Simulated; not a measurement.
# Fe2Co3: the cost of one run

Computed with an electronic-structure code (DFT PBE, scalar-relativistic, plane waves, PAW, unless a step's input says otherwise).

2 further runs of the same task are left out: 1 that didn't finish, 1 set aside as unsound or not needed. Runs told in other sessions of the task aren't counted.

### Step 1. The structure to begin with

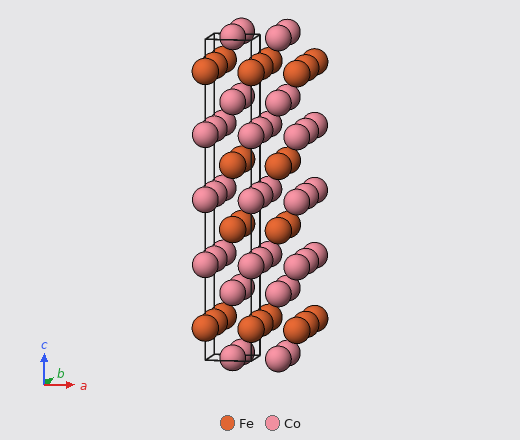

Start, viewed slightly off an axis; iron orange, cobalt pink. 2×2×1 cells are drawn. Atoms on the faces are drawn again on the opposite ones. The cell drawn here is the conventional one.

Structure file:

```cif
data_structure
_symmetry_space_group_name_H-M 'I4/mmm'
_symmetry_Int_Tables_number 139
_cell_length_a 2.5331
_cell_length_b 2.5331
_cell_length_c 17.6012
_cell_angle_alpha 90.000
_cell_angle_beta 90.000
_cell_angle_gamma 90.000
_cell_volume 112.94
loop_
_atom_site_label
_atom_site_type_symbol
_atom_site_symmetry_multiplicity
_atom_site_Wyckoff_symbol
_atom_site_fract_x
_atom_site_fract_y
_atom_site_fract_z
_atom_site_occupancy
Fe1 Fe 4 e 0.50000 0.50000 0.39977 1
Co1 Co 4 e 0.50000 0.50000 0.20263 1
Co2 Co 2 b 0.50000 0.50000 0.00000 1
```

The start is the relaxed end of an invented cell (made as: elements ordered on the sites of the Tc type, Co/Fe on Tc (I4/mmm, No. 139)), taken up again for a closer look.

### Step 2. Probe: one point on a coarse mesh

Input file input.yaml:

```yaml
crystal:
  lattice:
    - [-1.2665539, 1.2665539, 8.8005816]
    - [1.2665539, -1.2665539, 8.8005816]
    - [1.2665539, 1.2665539, -8.8005816]
  atoms:
    - { symbol: Fe, position: [0.899771, 0.899771, 0.0], spin: 2.86 }
    - { symbol: Fe, position: [0.100229, 0.100229, 0.0], spin: 2.86 }
    - { symbol: Co, position: [0.702629, 0.702629, 0.0], spin: 1.86 }
    - { symbol: Co, position: [0.297371, 0.297371, 0.0], spin: 1.86 }
    - { symbol: Co, position: [0.5, 0.5, 0.0], spin: 1.86 }
basis:
  ecutwfc: 420
kpoints:
  mp_grid: { grid: [10, 10, 10] }
hamiltonian:
  xc: pbe
scf:
  occupations: { method: gaussian, width: 0.1 }
  lower_state_search: "off"
output:
  forces: true
  stress: true
  eigenvalues: true
  populations: true
magnetization:
  spin_polarized: true
```

On the command line:

```sh
$ dft run input.yaml --threads 4 --pin off --max-ram 8192MiB --backend cpu --events-out ev --progress --plain --runs-dir out
```

Q: Estimate wall time and peak memory on 4 threads of Intel Xeon 6975P-C (Granite Rapids), shared host.

About 9.8 s, with a peak of 0.76 GiB.
